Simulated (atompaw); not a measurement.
# A PAW (atompaw) potential for Lu, from input to tests

Do these settings give a usable potential? It is generated, then checked for scattering, ghosts and hardness.

Program: atompaw 4.2.0.5. Reference atom: PBE, scalar-relativistic, spherical and spin-unpolarised. All values are calculated.

## Step 1: The design

Typed settings, in words:

```
element                 : lutetium (Lu, Z = 71)
type                    : PAW
frozen core             : [Xe]
valence charge          : 17
reference configuration : 4f14 5d1 6s2 6p0
partial waves           : 6s (bound): rc 2.95 bohr; 6s channel at 1.8 Ry: rc 3.00 bohr; 6p (bound, empty): rc 3.00 bohr; 6p channel at 2.8 Ry: rc 3.00 bohr; 5d (bound): rc 3.00 bohr; 5d channel at 0.6 Ry: rc 3.00 bohr; 4f (bound): rc 1.15 bohr; 4f channel at 0.05 Ry: rc 1.15 bohr
local potential         : ultrasoft scheme with l = 4 at 0 Ry, radius 2.00 bohr
core correction         : smooth core density matched at 1.85 bohr
augmentation charge     : sinc compensation charge, radius 2.40 bohr; PAW radius 3.00 bohr; waves and projectors: custom rrkj gramschmidtortho
```

## Step 2: Generation

Lu.input reads:

```
Lu 71
GGA-PBE scalarrelativistic loggrid 2001 logderivrange -3 5 201
6 6 5 4 0 0
6 1 0
5 2 1
0 0 0
c
c
c
c
c
v
c
c
c
c
v
c
c
v
v
3
3.00 2.40 2.00 1.85
y
1.8
n
y
2.8
n
y
0.6
n
y
0.05
n
custom rrkj gramschmidtortho sinc
4 0 ultrasoft
2.95
3.00
3.00
3.00
3.00
3.00
1.15
1.15
PWSCFOUT
UPFDX 0.0125d0 UPFXMIN -7.d0 UPFZMESH 71.d0
END
```

On the command line:

```
$ atompaw < Lu.input > Lu.log
```

What the program wrote to the file Lu (summary file):

```text
 Completed calculations for Lu (AE)

 Exchange-correlation type: GGA, Perdew-Burke-Ernzerhof

 Radial integration grid is logarithmic 
 r0 =   9.6007809E-05 h =   6.8165544E-03   n =      2001 rmax =   8.0000000E+01

 Scalar relativistic calculation

 AEatom converged in  32 iterations
   nz     =  71.00
   delta  =       2.024955938860E-14

 All Electron Orbital energies:         
  n  l      occupancy      energy
  1  0      2.0000000E+00 -4.6485366E+03
  2  0      2.0000000E+00 -7.9128446E+02
  3  0      2.0000000E+00 -1.7932360E+02
  4  0      2.0000000E+00 -3.5698852E+01
  5  0      2.0000000E+00 -4.4877726E+00
  6  0      2.0000000E+00 -3.4245768E-01
  2  1      6.0000000E+00 -6.9605470E+02
  3  1      6.0000000E+00 -1.5075155E+02
  4  1      6.0000000E+00 -2.6325643E+01
  5  1      6.0000000E+00 -2.3270895E+00
  6  1      0.0000000E+00 -9.8833967E-02
  3  2      1.0000000E+01 -1.1647558E+02
  4  2      1.0000000E+01 -1.4105496E+01
  5  2      1.0000000E+00 -1.2859065E-01
  4  3      1.4000000E+01 -7.0734468E-01

 Total energy
   Total                    :   -29126.68893053200372

 ---
 Completed calculations for Lu (SC)

 Exchange-correlation type: GGA, Perdew-Burke-Ernzerhof

 Radial integration grid is logarithmic 
 r0 =   9.6007809E-05 h =   6.8165544E-03   n =      2001 rmax =   8.0000000E+01

 Scalar relativistic calculation

 SCatom converged in   4 iterations
   nz     =  71.00
   delta  =       5.913979737234E-16

 Valence Electron Orbital energies:         
  n  l      occupancy      energy
   6  0      2.0000000E+00 -3.4245768E-01
   6  1      0.0000000E+00 -9.8833967E-02
   5  2      1.0000000E+00 -1.2859065E-01
   4  3      1.4000000E+01 -7.0734467E-01

 Total energy
   Total                    :   -29126.68893053899228
   Valence                  :     -832.43989201645627

 PAW parameters: 
       lmax =            3
         rc =    3.0138951107168253     
        irc =         1520
   rc_shape =    2.4067540369979947     
    rc_vloc =    2.0021546717115468     
    rc_core =    1.8575122713424088     
   Vloc: Non norm-conserving form with l= 4;e=   0.0000E+00
   Projector type: RRKJ pseudization + Gram-Schmidt ortho.
   Sinc^2 compensation charge shape zeroed at   2.4068E+00

 Number of basis functions     8
 No.   n  nodes  l      Energy         Cp coeff         Occ
  1    6    5    0   -0.3424577E+00  0.1000000E+01  0.2000000E+01
  2  999    6    0    0.1800000E+01  0.4582653E-01  0.0000000E+00
  3    6    4    1   -0.9883397E-01  0.1000000E+01  0.0000000E+00
  4  999    5    1    0.2800000E+01  0.2318465E+00  0.0000000E+00
  5    5    2    2   -0.1285906E+00  0.1000000E+01  0.1000000E+01
  6  999    3    2    0.6000000E+00  0.3143246E+01  0.0000000E+00
  7    4    0    3   -0.7073447E+00  0.1000000E+01  0.1400000E+02
  8  999    1    3    0.5000000E-01  0.5439901E-02  0.0000000E+00

 Eigenvalues of overlap operator (in the basis of projectors):
    1        1.06720127E-03
    2        9.48985807E-03
    3        1.71626500E+00
    4        3.97302402E+00
    5        4.07135427E+00
    6        3.25570284E+01
    7        5.75414309E+02
    8        1.47653319E+03

 Orbital leakage outside PAW augmentation regions
   orb  is_core?  %out_of_sphere
   1 0    T           0.00
   2 0    T           0.00
   3 0    T          -0.00
   4 0    T           0.00
   5 0    T           0.07
   6 0    F          65.34
   2 1    T          -0.00
   3 1    T           0.00
   4 1    T           0.00
   5 1    T           0.78
   6 1    F          90.61
   3 2    T          -0.00
   4 2    T           0.00
   5 2    F          38.25
   4 3    F           0.18

 Summary of PAW energies
   Total valence energy     :   -832.43983862157268
   Smooth energy            :     83.89633688458316
   One center               :   -916.33617550615588
   Smooth kinetic           :    117.79399761937627
   Vloc energy              :    -17.41345842807221
   Smooth exch-corr         :    -19.40453963878660
   One-center xc            :   -580.87422499675415
```

Run time: 11 s. Hardware: 1 thread, shared host.

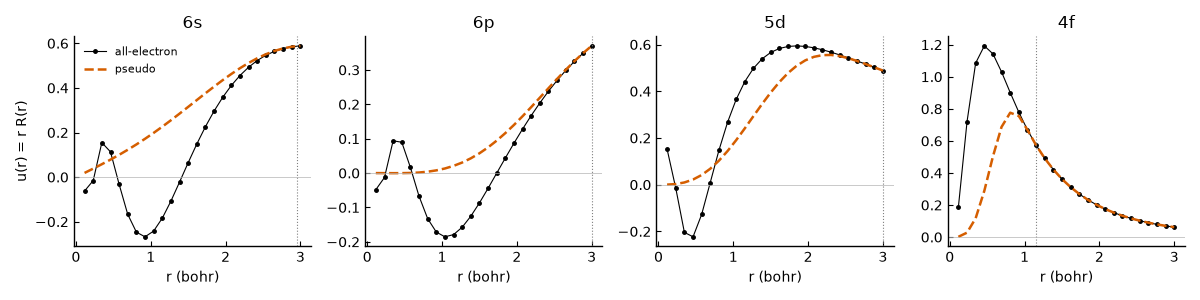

All-electron and pseudo partial waves (6s, 6p, 5d, 4f), with the matching radii dotted. The curves join 26 sampled radii, too few to resolve the innermost nodes.

## Step 3: Logarithmic derivatives

Taken from the files of the generation run. The phase is arctan(r·u′/u) with u = r·R, unwrapped, with energies in Ry. A pole is an energy at which the radial function vanishes at the test radius. The pseudo phase is shifted by a multiple of π to meet the all-electron one at the reference energy. Levels narrower than the energy grid can be missing from the poles. The last column is the largest difference on the grid between −1 and +1 Ry.

| channel | radius (bohr) | reference (Ry) | poles AE | poles PS | window around the reference with phases within 0.05 rad (Ry) | largest difference near zero (rad) |
| --- | --- | --- | --- | --- | --- | --- |
| s | 3.01 | -0.34 | 1.54 | -2.54, 1.54 | -2.5 to 3.9 | 0.001 |
| p | 3.01 | -0.10 | -2.26, 2.85 | 0.02, 2.85 | -1.8 to 0.0 | 3.114 |
| d | 3.01 | -0.13 | 0.44 | -0.27, 0.44 | -0.2 to 1.6 | 3.118 |
| f | 3.01 | -0.71 | -0.70, 3.21 | -0.70, 3.19 | below 4.8 | 0.000 |

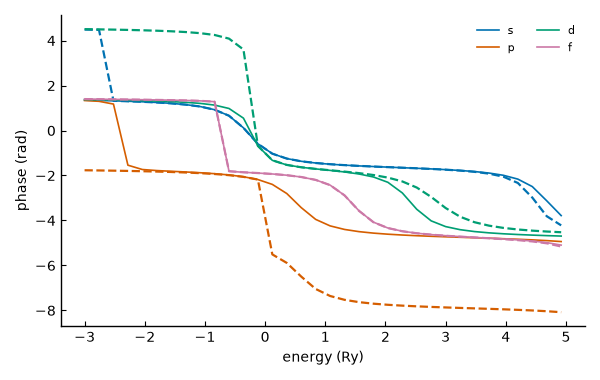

Phases by channel: all-electron solid, pseudo dashed.

## Step 4: Plane-wave convergence, by spherical Bessel functions

This step uses the generator's waves and projectors in a separate script. Basis: spherical Bessel functions vanishing at 20 bohr, q² up to the cutoff; potential fixed at the reference.

All-electron valence levels (Ry): 6s -0.3425, 6p -0.0988, 5d -0.1286, 4f -0.7073. The lowest levels of each channel (Ry) by cutoff; the last column sums, over occupied levels, occupation times the distance from the level at 400 Ry. A positive value at high cutoff is not a bound level.

| cutoff (Ry) | s #1 | s #2 | p #1 | d #1 | d #2 | f #1 | Σ f·Δε (mRy) |
| --- | --- | --- | --- | --- | --- | --- | --- |
| 8 | -0.6291 | -0.3424 | -0.0988 | -0.1250 | 0.0511 | 0.0969 | 11263.2 |
| 21 | -2.5138 | -0.3425 | -0.0988 | -0.2577 | -0.1286 | 0.0969 | 11259.4 |
| 45 | -2.5450 | -0.3425 | -0.0988 | -0.2765 | -0.1286 | 0.0969 | 11259.1 |
| 90 | -2.5450 | -0.3425 | -0.0988 | -0.2765 | -0.1286 | -0.6929 | 201.0 |
| 160 | -2.5450 | -0.3425 | -0.0988 | -0.2765 | -0.1286 | -0.7070 | 4.3 |
| 230 | -2.5450 | -0.3425 | -0.0988 | -0.2765 | -0.1286 | -0.7072 | 1.0 |
| 300 | -2.5450 | -0.3425 | -0.0988 | -0.2765 | -0.1286 | -0.7073 | 0.3 |
| 400 | -2.5450 | -0.3425 | -0.0988 | -0.2765 | -0.1286 | -0.7073 | 0.0 |

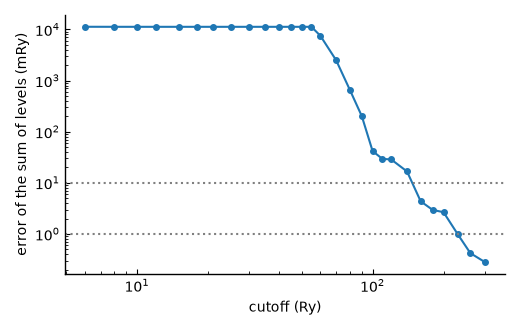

Occupation-weighted error of the valence levels against the cutoff; the dotted lines mark 10 and 1 mRy.

The sum stays within 10 mRy from 160 Ry and within 1 mRy from 230 Ry. The sum leaves out empty levels, which can need more. Ghost test: ghost states, bound below the all-electron valence or empty levels of the same l: s at -34.6 eV, d at -3.8 eV.

## Step 5: Results

```
                                                quantity                              value
               cutoffs for 10 and 1 mRy, occupied levels                  160 Ry and 230 Ry
                                            bound ghosts      s at -34.63 eV, d at -3.76 eV
largest phase difference near zero energy, channels read                          3.118 rad
         lowest eigenvalue of the overlap (Bessel basis)                          0.529 (s)
        share of valence orbitals outside the PAW sphere  6s 65 %, 6p 91 %, 5d 38 %, 4f 0 %
                                                UPF file                            written
```

It has a bound ghost (s, d), a state that the atom doesn't have, and that rules the file out. The potential is very hard: the looser tolerance needs 160 Ry. The slowest occupied level is 4f: taken alone it needs 160 Ry to come within 1 mRy, against 10 Ry for 5d. Of the channels read, d scatters worst near zero energy, by up to 3.12 rad. A step near π is an extra or missing state, not a misfit of shape. The pseudo curves have poles with no partner nearby in the atom's: s at -2.54 Ry, p at 0.02 Ry, d at -0.27 Ry. At positive energy that is a spurious or a displaced resonance. All of this concerns the isolated atom, not yet a solid.
